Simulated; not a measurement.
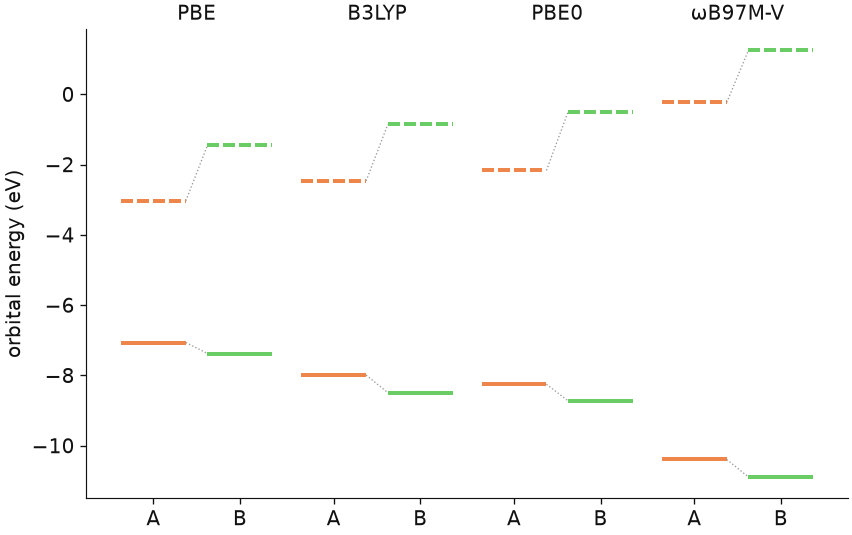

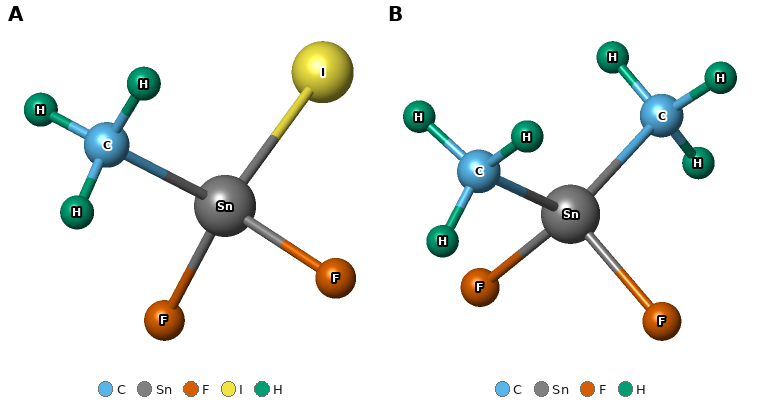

One change: A, CH₃F₂ISn (SMILES [CH3][Sn]([F])([F])[I]), becomes B, C₂H₆F₂Sn (SMILES [CH3][Sn]([CH3])([F])[F]). I on Sn is replaced by CH₃. HOMO (solid) and LUMO (dashed) computed in def2-TZVPP at PBE0-D4/def2-TZVP geometries, both minima by their frequencies, gas phase. Empty levels above zero depend strongly on the basis.

> What does the change do to HOMO and LUMO?

PBE: the HOMO falls by 0.31 eV, the LUMO rises by 1.58 eV, and the separation goes from 4.03 to 5.93 eV. B3LYP: the HOMO falls by 0.50 eV, the LUMO rises by 1.61 eV, and the separation goes from 5.53 to 7.63 eV. PBE0: the HOMO falls by 0.47 eV, the LUMO rises by 1.67 eV, and the separation goes from 6.09 to 8.23 eV. ωB97M-V: the HOMO falls by 0.50 eV, the LUMO rises by 1.48 eV, and the separation goes from 10.16 to 12.14 eV.

> Do the functionals agree on the effect?

They agree on the direction for both levels; the HOMO shift lies between −0.50 and −0.31 eV and the LUMO shift between 1.48 and 1.67 eV, while the separations themselves differ by up to 6.2 eV between functionals.

Caveats: core potentials past krypton; spin-orbit coupling is left out, and with Sn and I it can shift these values.
